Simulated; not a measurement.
# Mg2S3O2: from a guess to a relaxed structure, part 2 of 3

Aim: relax a trial structure of Mg2S3O2 and see where it ends.

DFT PBE, scalar-relativistic, plane waves, PAW. Earlier steps stand in the parts before.

**4. Coarse relaxation**

Contents of input.yaml:

```yaml
crystal:
  lattice:
    - [-2.6938907, 2.6938907, 4.31125873]
    - [2.6938907, -2.6938907, 4.31125873]
    - [2.6938907, 2.6938907, -4.31125873]
  atoms:
    - { symbol: Mg, position: [0.5, 0.0, 0.5] }
    - { symbol: Mg, position: [0.0, 0.5, 0.5] }
    - { symbol: S, position: [0.66262329, 0.66262329, 0.0] }
    - { symbol: S, position: [0.33737671, 0.33737671, 0.0] }
    - { symbol: S, position: [0.0, 0.0, 0.0] }
    - { symbol: O, position: [0.2070128, 0.2070128, 0.0] }
    - { symbol: O, position: [0.7929872, 0.7929872, 0.0] }
basis:
  ecutwfc: 420
kpoints:
  mp_grid: { grid: [4, 4, 4] }
hamiltonian:
  xc: pbe
scf:
  occupations: { method: gaussian, width: 0.1 }
  lower_state_search: "off"
output:
  forces: true
  stress: true
  eigenvalues: true
relax:
  adjacent_minimum: "off"
  f_tol: 0.04
  max_steps: 70
  cell: { stress_tol: 0.4 }
```

Started as:

```console
dft run input.yaml --threads 1 --pin off --max-ram 2560MiB --backend cpu --events-out ev --progress --plain --runs-dir out
```

What it wrote:

```text
Warning: RAYON_NUM_THREADS=1 ignored (pool sized by the plan → 1); use --threads N
Engine: dft, x86_64-unknown-linux-gnu
Pseudopotentials: kind: paw
Pseudopotential: Mg, paw, valence charge 10, recommended cutoff 420 eV (normal), Mg.paw
Pseudopotential: S, paw, valence charge 6, recommended cutoff 420 eV (normal), S.paw
Pseudopotential: O, paw, valence charge 6, recommended cutoff 420 eV (normal), O.paw
Functional definition: PBE
  parameter kappa = 0.804
  parameter beta = 0.06672455060314922
  exchange = pbe_x(kappa = kappa, mu = beta*pi^2/3)
  correlation = pbe_c(beta = beta)
Crystal: 7 atoms, lattice volume = 125.148 Å³
Basis set: ecut = 420 eV, 2431 PW (Γ), exchange–correlation on 80×80×80 points (8 copies of the dense FFT grid, shifted against one another)
Bands: 32, of which v1, the nominal top of the filled ones, is band 25 counted from 1 (24 counted from 0)
Symmetry: 16 space group operations
Space group: I4/mmm (ITA 139), of the structure as read, at distance tolerance 5.0e-5 Å
k-points: 13 of 64
Non-local potential: Mg, projectors of the file, l = 0: 3, l = 1: 2, l = 2: 1
Non-local potential: S, projectors of the file, l = 0: 2, l = 1: 2, l = 2: 2
Non-local potential: O, projectors of the file, l = 0: 2, l = 1: 2, l = 2: 1
PAW form: soft (Blöchl's): semilocal exchange-correlation on the pseudo side does not see the compensation charge
PAW one-centre angular grid: Mg, 110 points (default); XC on 64 Gauss nodes
PAW one-centre angular grid: S, 110 points (default); XC on 64 Gauss nodes
PAW one-centre angular grid: O, 110 points (default); XC on 64 Gauss nodes
Initial density: superposition of atomic densities (neutral atoms: chi_scale 0, normalization atom), corrected by the library's trained network
Initial wavefunctions: pseudopotential atomic-orbital guess
Functional: x = pbe(κ = 0.804, μ = 0.2195149727645171), c = pbe(β = 0.06672455060314922)
SCF iter   1: F=—  HF=-7665.453429 eV  |F-HF|=—  |Δ(HF+E_count)|=         —  Δρ=2.07e-2  dr2=3.01e-1  ethr=1.77e-3  ⟨swp⟩=6.6  Hψ=2105  notcnv=0
preconditioner: auto → LDOS  [metal: Δε(μ)=0.063 eV  Ē_g=10.920 eV  σ=0.100 eV  W_gap=0.34  n_scr=26 (ndim 8)  ℏωp=18.2 eV  f_vac=0.016  D(μ)=3.75/eV (n_scr^D=22)  β→1.0]
SCF iter   2: F=—  HF=-7665.423089 eV  |F-HF|=—  |Δ(HF+E_count)|=   3.03e-2  Δρ=6.27e-3  dr2=4.55e-2  ethr=6.02e-4  ⟨swp⟩=2.1  Hψ=813  notcnv=0  defer=20
preconditioner: auto → Kerker (q_TF=auto, 2.341 Å⁻¹)  [metal: Δε(μ)=0.059 eV  Ē_g=10.884 eV  σ=0.100 eV  W_gap=0.30  n_scr=26 (ndim 8)  ℏωp=18.2 eV  f_vac=0.000  D(μ)=3.80/eV (n_scr^D=26)  β→0.5]
SCF iter   3: F=—  HF=-7665.409871 eV  |F-HF|=—  |Δ(HF+E_count)|=   1.32e-2  Δρ=1.93e-3  dr2=8.95e-3  ethr=9.10e-5  ⟨swp⟩=2.0  Hψ=619  notcnv=0  defer=20
SCF iter   4: F=—  HF=-7665.410003 eV  |F-HF|=—  |Δ(HF+E_count)|=   1.31e-4  Δρ=6.47e-4  dr2=1.29e-3  ethr=1.79e-5  ⟨swp⟩=2.0  Hψ=510  notcnv=0  defer=20
SCF iter   5: F=—  HF=-7665.409840 eV  |F-HF|=—  |Δ(HF+E_count)|=   1.62e-4  Δρ=3.43e-4  dr2=2.28e-4  ethr=2.57e-6  ⟨swp⟩=2.0  Hψ=555  notcnv=0  defer=20
SCF iter   6: F=—  HF=-7665.409813 eV  |F-HF|=—  |Δ(HF+E_count)|=   2.77e-5  Δρ=1.30e-4  dr2=2.41e-5  ethr=4.57e-7  ⟨swp⟩=2.0  Hψ=620  notcnv=0  defer=20
SCF iter   7: F=—  HF=-7665.409814 eV  |F-HF|=—  |Δ(HF+E_count)|=   1.34e-6  Δρ=4.75e-5  dr2=2.28e-6  ethr=4.82e-8  ⟨swp⟩=2.0  Hψ=630  notcnv=0  defer=20
SCF iter   8: F=—  HF=-7665.409814 eV  |F-HF|=—  |Δ(HF+E_count)|=   3.99e-7  Δρ=9.27e-6  dr2=2.05e-7  ethr=4.56e-9  ⟨swp⟩=2.0  Hψ=578  notcnv=0  defer=20
SCF iter   9: F=-7665.409814 eV  HF=-7665.409814 eV  |F-HF|=2.56e-9  |Δ(HF+E_count)|=   4.05e-8  Δρ=2.71e-6  dr2=1.49e-8  ethr=2.00e-10  ⟨swp⟩=10.0  Hψ=1772  notcnv=0
SCF 1 converged in 9 iterations: F = -7665.409814 eV  dr2 = 1.49e-8
relax step   1: F+E_penalty+E_count = -7665.40981445 eV  Δ(F+E_penalty+E_count) = +0.000e0 eV  max|allowed force component| = 6.805e1 eV/Å  Δτ_max = 0.0000 Å  P = +66.150 GPa  Ω = 125.148 Å³  (9 SCF iters, dr2 threshold 1.00e-7 eV, accepted)
[... from here on, the SCF cycles and remarks between the steps are left out ...]
relax step   2: F+E_penalty+E_count = -7682.32264035 eV  Δ(F+E_penalty+E_count) = -1.691e1 eV  max|allowed force component| = 1.624e1 eV/Å  Δτ_max = 0.1011 Å  P = +18.173 GPa  Ω = 125.521 Å³  energy of the carried Pulay correction = -3.720e-4 eV  (9 SCF iters, dr2 threshold 7.00e-7 eV, accepted)
relax step   3: F+E_penalty+E_count = -7684.97363181 eV  Δ(F+E_penalty+E_count) = -2.651e0 eV  max|allowed force component| = 9.058e0 eV/Å  Δτ_max = 0.0486 Å  P = +9.095 GPa  Ω = 122.473 Å³  energy of the carried Pulay correction = +2.697e-3 eV  (7 SCF iters, dr2 threshold 7.00e-7 eV, accepted)
relax step   4: F+E_penalty+E_count = -7686.43871984 eV  Δ(F+E_penalty+E_count) = -1.465e0 eV  max|allowed force component| = 2.354e0 eV/Å  Δτ_max = 0.1230 Å  P = +6.929 GPa  Ω = 111.078 Å³  energy of the carried Pulay correction = +1.487e-2 eV  (8 SCF iters, dr2 threshold 7.00e-7 eV, accepted)
relax step   5: F+E_penalty+E_count = -7686.72703985 eV  Δ(F+E_penalty+E_count) = -2.883e-1 eV  max|allowed force component| = 7.070e-1 eV/Å  Δτ_max = 0.0175 Å  P = +0.943 GPa  Ω = 117.854 Å³  energy of the carried Pulay correction = +7.496e-3 eV  (9 SCF iters, dr2 threshold 7.00e-7 eV, accepted)
relax step   6: F+E_penalty+E_count = -7686.79055779 eV  Δ(F+E_penalty+E_count) = -6.352e-2 eV  max|allowed force component| = 3.683e-1 eV/Å  Δτ_max = 0.0329 Å  P = -0.503 GPa  Ω = 119.980 Å³  energy of the carried Pulay correction = +5.265e-3 eV  (7 SCF iters, dr2 threshold 7.00e-7 eV, accepted)
relax step   7: F+E_penalty+E_count = -7686.85138634 eV  Δ(F+E_penalty+E_count) = -6.083e-2 eV  max|allowed force component| = 1.358e0 eV/Å  Δτ_max = 0.0595 Å  P = -0.912 GPa  Ω = 121.254 Å³  energy of the carried Pulay correction = +3.946e-3 eV  (8 SCF iters, dr2 threshold 7.00e-7 eV, accepted)
relax step   8: F+E_penalty+E_count = -7687.07311800 eV  Δ(F+E_penalty+E_count) = -2.217e-1 eV  max|allowed force component| = 2.752e0 eV/Å  Δτ_max = 0.1303 Å  P = -1.440 GPa  Ω = 124.660 Å³  energy of the carried Pulay correction = +4.879e-4 eV  (9 SCF iters, dr2 threshold 7.00e-7 eV, accepted)
relax step   9: F+E_penalty+E_count = -7687.43405248 eV  Δ(F+E_penalty+E_count) = -3.609e-1 eV  max|allowed force component| = 2.747e0 eV/Å  Δτ_max = 0.1369 Å  P = -2.097 GPa  Ω = 129.657 Å³  energy of the carried Pulay correction = -4.419e-3 eV  (9 SCF iters, dr2 threshold 7.00e-7 eV, accepted)
relax step  10: F+E_penalty+E_count = -7686.03162978 eV  Δ(F+E_penalty+E_count) = +1.402e0 eV  max|allowed force component| = 1.105e1 eV/Å  Δτ_max = 0.1645 Å  P = +6.896 GPa  Ω = 138.695 Å³  energy of the carried Pulay correction = -1.282e-2 eV  (10 SCF iters, dr2 threshold 7.00e-7 eV, rejected (line search))
relax step  11: F+E_penalty+E_count = -7687.67943545 eV  Δ(F+E_penalty+E_count) = -2.454e-1 eV  max|allowed force component| = 3.026e-1 eV/Å  Δτ_max = 0.0720 Å  P = +0.578 GPa  Ω = 131.410 Å³  energy of the carried Pulay correction = -6.095e-3 eV  (11 SCF iters, accepted)
relax step  12: F+E_penalty+E_count = -7687.68523178 eV  Δ(F+E_penalty+E_count) = -5.796e-3 eV  max|allowed force component| = 4.916e-2 eV/Å  Δτ_max = 0.0151 Å  P = +0.148 GPa  Ω = 131.506 Å³  energy of the carried Pulay correction = -6.186e-3 eV  (8 SCF iters, dr2 threshold 7.00e-7 eV, accepted)
relax step  13: F+E_penalty+E_count = -7687.68593090 eV  Δ(F+E_penalty+E_count) = -6.991e-4 eV  max|allowed force component| = 9.546e-3 eV/Å  Δτ_max = 0.0063 Å  P = -0.031 GPa  Ω = 131.602 Å³  energy of the carried Pulay correction = -6.277e-3 eV  (8 SCF iters, dr2 threshold 1.51e-7 eV, accepted)
relax step  14: F+E_penalty+E_count = -7687.98988295 eV  Δ(F+E_penalty+E_count) = -3.040e-1 eV  max|allowed force component| = 2.568e-1 eV/Å  Δτ_max = 0.0000 Å  P = +1.922 GPa  Ω = 131.602 Å³  stress off target by 4.90e0 GPa  SCF on the basis re-selected at this cell (its energy is not comparable with the rows above)  (9 SCF iters)
relax step  15: F+E_penalty+E_count = -7688.11044091 eV  Δ(F+E_penalty+E_count) = -1.206e-1 eV  max|allowed force component| = 2.275e-1 eV/Å  Δτ_max = 0.0657 Å  P = +0.869 GPa  Ω = 136.839 Å³  energy of the carried Pulay correction = -6.094e-3 eV  (9 SCF iters, dr2 threshold 7.00e-7 eV, accepted)
relax step  16: F+E_penalty+E_count = -7688.14775924 eV  Δ(F+E_penalty+E_count) = -3.732e-2 eV  max|allowed force component| = 2.956e-1 eV/Å  Δτ_max = 0.0579 Å  P = +0.531 GPa  Ω = 141.961 Å³  energy of the carried Pulay correction = -1.463e-2 eV  (9 SCF iters, dr2 threshold 7.00e-7 eV, accepted)
relax step  17: F+E_penalty+E_count = -7688.15379852 eV  Δ(F+E_penalty+E_count) = -6.039e-3 eV  max|allowed force component| = 4.100e-2 eV/Å  Δτ_max = 0.0333 Å  P = -0.022 GPa  Ω = 144.813 Å³  energy of the carried Pulay correction = -2.053e-2 eV  (8 SCF iters, dr2 threshold 7.00e-7 eV, accepted)
relax step  18: F+E_penalty+E_count = -7688.15291835 eV  Δ(F+E_penalty+E_count) = +8.802e-4 eV  max|allowed force component| = 2.753e-2 eV/Å  Δτ_max = 0.0176 Å  P = +0.030 GPa  Ω = 145.866 Å³  energy of the carried Pulay correction = -2.287e-2 eV  (8 SCF iters, dr2 threshold 1.05e-7 eV, accepted)
relax step  19: F+E_penalty+E_count = -7688.18459604 eV  Δ(F+E_penalty+E_count) = -3.168e-2 eV  max|allowed force component| = 3.208e-2 eV/Å  Δτ_max = 0.0000 Å  P = +0.105 GPa  Ω = 145.866 Å³  stress off target by 4.44e-1 GPa  SCF on the basis re-selected at this cell (its energy is not comparable with the rows above)  (8 SCF iters)
relax step  20: F+E_penalty+E_count = -7688.18559550 eV  Δ(F+E_penalty+E_count) = -9.995e-4 eV  max|allowed force component| = 6.879e-3 eV/Å  Δτ_max = 0.0169 Å  P = +0.033 GPa  Ω = 147.124 Å³  energy of the carried Pulay correction = -1.101e-3 eV  (8 SCF iters, dr2 threshold 4.94e-7 eV, accepted)
relax step  21: F+E_penalty+E_count = -7688.18674446 eV  Δ(F+E_penalty+E_count) = -1.149e-3 eV  max|allowed force component| = 6.988e-3 eV/Å  Δτ_max = 0.0000 Å  P = +0.033 GPa  Ω = 147.124 Å³  stress off target by 9.97e-2 GPa  SCF on the basis re-selected at this cell (its energy is not comparable with the rows above)  (5 SCF iters)
basis re-selected at this cell: Δ(F+E_penalty+E_count) = -1.149e-3 eV, ΔP = +0.000 GPa vs the last step (what re-selecting the basis moved, of the pressure what is left beyond the Pulay correction that the steps carried, after the strain that the cell walked since its last selection, with what the two solves' SCF thresholds leave and, on support functions, any second-order correction that the steps lacked; it is no measure of the basis error at this ecutwfc). This SCF's stress stands 9.97e-2 GPa from its target on what of the cell is left free (relax.cell.stress_tol is 4.00e-1 GPa) and its largest allowed force component is 6.99e-3 eV/Å (relax.f_tol is 4.00e-2 eV/Å): within both
SCF converged after 5 iterations
Free energy (F): -7688.186744 eV
Harris-Foulkes:  -7688.186744 eV  (|F-HF|=2.44e-9)
Internal energy: -7688.135569 eV  (E = F + TS)
E sigma→0 (E₀):  -7688.161157 eV
Entropy (-TS):   -0.051176 eV (-7.311 meV/atom)
Fermi energy:    3.495307 eV
--- Per-component energies (eV) ---
  E_band       = -878.821902
  E_kinetic    = 822.888145
  E_local      = -5143.996623  (includes V_loc(G=0)·N_el)
  E_nonlocal   = 371.859003
  E_hartree    = 1868.153548
  E_xc         = -495.206447
  E_vxc        = -523.001589  (∫ρ·V_xc dr)
  E_paw        = -2701.660799  (= ΣΔE_a)
  E_vpaw       = -142.882357  (= ΣTr[D̂ρ^β])
  E_aug_tail   = 0.004717  (compensation charges beyond the density's cutoff)
  E_ewald      = -2410.177112
  E_smearing   = -0.051176  (= −TS)
  E_closure    = -0.000000  (closes the sum)
  Σ components = -7688.186744   (vs F -7688.186744, Δ=0.00e0)
--- Forces (eV/Å), atoms counted from 1 ---
  atom   1  Mg    -0.00000000    -0.00000000    -0.00000000
  atom   2  Mg     0.00000000     0.00000000     0.00000000
  atom   3  S     -0.00000000     0.00000000    -0.00155195
  atom   4  S      0.00000000     0.00000000     0.00155195
  atom   5  S      0.00000000    -0.00000000    -0.00000000
  atom   6  O      0.00000000    -0.00000000     0.00698795
  atom   7  O     -0.00000000     0.00000000    -0.00698795
  max |Σ_I F_I| component: 8.67e-18 eV/Å
--- Stress (GPa, compression-positive) ---
       -0.000076      -0.000000       0.000000
       -0.000000      -0.000076      -0.000000
        0.000000      -0.000000       0.099709
  P = ⅓ Tr σ = 0.0332 GPa (0.332 kbar)
--- Band table (eV; the first three rows and the last of 13) ---
  k-point 0: bands = ["-72.4897", "-72.4890", "-39.2896", "-39.2884", "-39.2430", "-39.2430", "-39.2006", "-39.2006", "-17.1723", "-17.0501", "-9.4180", "-8.3188", "-7.3312", "-2.6441", "-1.6666", "-1.6666", "-1.2984", "-1.2984", "-0.9821", "0.3904", "0.3904", "1.7691", "2.8312", "2.8312", "3.5331", "3.5331", "5.0703", "5.0856", "6.6469", "8.1717", "8.3529", "9.3032"]
[... 3 lines left out ...]
--- Relaxed structure (18 steps of the walk, 17 accepted, 3 SCFs on fresh bases) ---
  F+E_penalty+E_count = -7688.18674446 eV   max|allowed force component| = 6.988e-3 eV/Å   (the final SCF, on the basis selected at the relaxed cell)
  cell:  # Å, volume = 147.1240 Å³
    - [-2.4389492233754986, 2.438949223375498, 6.18326819557046]
    - [2.4389492233754986, -2.438949223375498, 6.18326819557046]
    - [2.4389492233754986, 2.438949223375498, -6.18326819557046]
  atoms:
    - { symbol: Mg, position: [0.5000000000000001, 8.047410673387275e-19, 0.5000000000000001] }
    - { symbol: Mg, position: [8.047410673387301e-19, 0.5, 0.5] }
    - { symbol: S, position: [0.6083935885998497, 0.6083935885998497, -1.6332808445107573e-32] }
    - { symbol: S, position: [0.39160641140015046, 0.39160641140015046, -1.4965554688606643e-32] }
    - { symbol: S, position: [8.047410673387297e-19, 8.047410673387495e-19, 1.9564450622258128e-32] }
    - { symbol: O, position: [0.26813996285997993, 0.26813996285997993, -4.035220326110181e-34] }
    - { symbol: O, position: [0.7318600371400205, 0.7318600371400205, 1.0220941163269965e-33] }
```

Wall time 1.9 min (1 thread of Intel Xeon Platinum 8259CL at 2.50GHz (Skylake/Cascade Lake), shared host); peak memory 0.51 GiB.

The steps of the relaxation:

```
step  E - E(step 1) (eV/cell)  largest force component (eV/Å)  pressure (GPa)  volume (Å³)
   1                   0.0000                         68.0540           66.15       125.15
   2                 -16.9128                         16.2430           18.17       125.52
   3                 -19.5638                          9.0583            9.09       122.47
   4                 -21.0289                          2.3536            6.93       111.08
   5                 -21.3172                          0.7070            0.94       117.85
   6                 -21.3807                          0.3683           -0.50       119.98
   7                 -21.4416                          1.3579           -0.91       121.25
   8                 -21.6633                          2.7517           -1.44       124.66
   9                 -22.0242                          2.7475           -2.10       129.66
  10                 -20.6218                         11.0539            6.90       138.69
  11                 -22.2696                          0.3026            0.58       131.41
  12                 -22.2754                          0.0492            0.15       131.51
  13                 -22.2761                          0.0095           -0.03       131.60
  14                 -22.5801                          0.2568            1.92       131.60
  15                 -22.7006                          0.2275            0.87       136.84
  16                 -22.7379                          0.2956            0.53       141.96
  17                 -22.7440                          0.0410           -0.02       144.81
  18                 -22.7431                          0.0275            0.03       145.87
  19                 -22.7748                          0.0321            0.10       145.87
  20                 -22.7758                          0.0069            0.03       147.12
  21                 -22.7769                          0.0070            0.03       147.12
```

Step 1 is the start. Steps 14, 19, 21 each repeat the geometry before them on a plane-wave basis chosen anew, so the energy can jump there without any move. Step 10 was tried and not accepted.

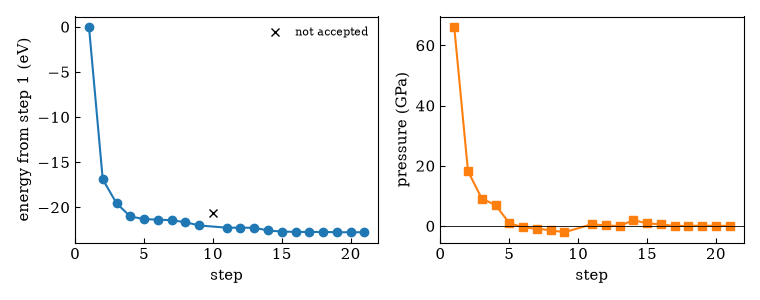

Energy and pressure along the relaxation.

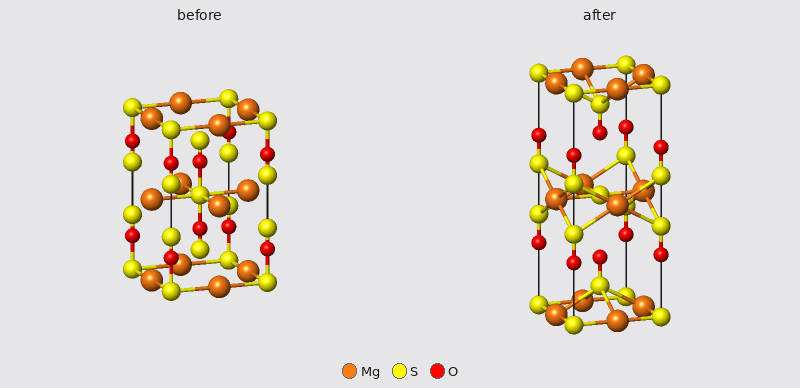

Before and after, at one scale.

Lengths and angles in the start's conventional setting:

|  | before | after | change |
| --- | --- | --- | --- |
| a (Å) | 5.388 | 4.878 | -9.5 % |
| b (Å) | 5.388 | 4.878 | -9.5 % |
| c (Å) | 8.623 | 12.367 | +43.4 % |
| volume (Å³/atom) | 17.88 | 21.02 | +17.6 % |
| shortest distance (Å) | 1.124 | 1.527 | +35.8 % |
| space group (0.01 Å) | I4/mmm | I4/mmm | same |

Forces and stress were held to the start's 16 operations: a distortion of lower symmetry was not tested.

**5. Another rough relaxation**

The end of the coarse run is made exact in the group found at a tolerance of 0.06 Å and reduced to its primitive cell.

Contents of input.yaml:

```yaml
crystal:
  lattice:
    - [-2.4389492234, 2.4389492234, 6.1832681956]
    - [2.4389492234, -2.4389492234, 6.1832681956]
    - [2.4389492234, 2.4389492234, -6.1832681956]
  atoms:
    - { symbol: Mg, position: [0.5, 0.0, 0.5] }
    - { symbol: Mg, position: [0.0, 0.5, 0.5] }
    - { symbol: S, position: [0.6083935886, 0.6083935886, 0.0] }
    - { symbol: S, position: [0.3916064114, 0.3916064114, 0.0] }
    - { symbol: S, position: [0.0, 0.0, 0.0] }
    - { symbol: O, position: [0.2681399629, 0.2681399629, 0.0] }
    - { symbol: O, position: [0.7318600371, 0.7318600371, 0.0] }
basis:
  ecutwfc: 420
kpoints:
  mp_grid: { grid: [6, 6, 6] }
hamiltonian:
  xc: pbe
scf:
  occupations: { method: gaussian, width: 0.1 }
  lower_state_search: "off"
output:
  forces: true
  stress: true
  eigenvalues: true
relax:
  adjacent_minimum: "off"
  f_tol: 0.04
  max_steps: 70
  cell: { stress_tol: 0.4 }
```

Started as:

```console
dft run input.yaml --threads 1 --pin off --max-ram 2560MiB --backend cpu --events-out ev --progress --plain --runs-dir out
```

What it wrote, cut to the lines that bear on the results:

```text
[...]
relax step   2: F+E_penalty+E_count = -7688.18960125 eV  Δ(F+E_penalty+E_count) = -3.588e-9 eV  max|allowed force component| = 5.029e-3 eV/Å  Δτ_max = 0.0000 Å  P = +0.013 GPa  Ω = 147.124 Å³  stress off target by 8.27e-2 GPa  SCF on the basis re-selected at this cell (its energy is not [...]
SCF converged after 3 iterations
Free energy (F): -7688.189601 eV
[...]
E sigma→0 (E₀):  -7688.166209 eV
[...]
    - [2.4389492234, -2.4389492234, 6.1832681956]
    - [2.4389492234, 2.4389492234, -6.1832681956]
  atoms:
    - { symbol: Mg, position: [0.5, 0.0, 0.5] }
    - { symbol: Mg, position: [0.0, 0.5, 0.5] }
    - { symbol: S, position: [0.6083935886, 0.6083935886, 0.0] }
    - { symbol: S, position: [0.3916064114, 0.3916064114, 0.0] }
    - { symbol: S, position: [0.0, 0.0, 0.0] }
    - { symbol: O, position: [0.2681399629, 0.2681399629, 0.0] }
    - { symbol: O, position: [0.7318600371, 0.7318600371, 0.0] }
```

It took 22 s on 1 thread of Intel Xeon Platinum 8259CL at 2.50GHz (Skylake/Cascade Lake), shared host; peak memory 0.5 GiB.

**6. Spin check on a coarse mesh**

input.yaml, as its differences from that of step 5:

```diff
@@ -11,4 +11,4 @@
     - { symbol: S, position: [0.0, 0.0, 0.0] }
-    - { symbol: O, position: [0.2681399629, 0.2681399629, 0.0] }
-    - { symbol: O, position: [0.7318600371, 0.7318600371, 0.0] }
+    - { symbol: O, position: [0.2681399629, 0.2681399629, 0.0], spin: 1.0 }
+    - { symbol: O, position: [0.7318600371, 0.7318600371, 0.0], spin: 1.0 }
 basis:
@@ -26,6 +26,4 @@
   eigenvalues: true
-relax:
-  adjacent_minimum: "off"
-  f_tol: 0.04
-  max_steps: 70
-  cell: { stress_tol: 0.4 }
+  populations: true
+magnetization:
+  spin_polarized: true
```

Started as:

```console
dft run input.yaml --threads 1 --pin off --max-ram 2560MiB --backend cpu --events-out ev --progress --plain --runs-dir out
```

What it wrote, cut to the lines that bear on the results:

```text
[...]
SCF converged after 15 iterations
Magnetization: 1.9604 μB (25.9802 up, 24.0198 down)
Absolute magnetization: 2.0845 μB (∫|ρ↑−ρ↓|, with the PAW one-centre terms)
Spin contamination: 0.0070 ħ² per cell (⟨S²⟩ above its minimum at these occupations)
[...]
        0.000000       0.000000       0.611092
  P = ⅓ Tr σ = 0.5851 GPa (5.851 kbar)
--- Band table (eV; the first three rows and the last of 60) ---
[...]
--- Löwdin populations: 7 sites ---
  site symbol       q [e]    m [muB]
     0     Mg      8.5399    -0.0101
     1     Mg      8.5399    -0.0101
     2      S      5.8763     0.4639
     3      S      5.8763     0.4639
     4      S      7.2478     0.0813
     5      O      6.5784     0.4720
     6      O      6.5784     0.4720
  spilling = 0.015263 (of n_electrons = 50.000000)
```

Run time: 34 s. Hardware: 1 thread of Intel Xeon Platinum 8259CL at 2.50GHz (Skylake/Cascade Lake), shared host; peak memory 0.57 GiB.

By site:

```csv
atom,moment in the atom's sphere (μB),Löwdin electrons
Mg1,0.00,8.54
Mg2,0.00,8.54
S3,0.10,5.88
S4,0.10,5.88
S5,0.06,7.25
O6,0.33,6.58
O7,0.33,6.58
```

The Löwdin counts miss 0.76 of the 50 electrons, which the atomic orbitals do not span, so they are no charges.

The same cell is solved with trial moments on O. The largest site moment that stays is 0.33 μB and the cell's total 1.96 μB. The workflow keeps spin only above 0.25 μB on a site, so spin is kept from here on.

[end of part 2 of 3]
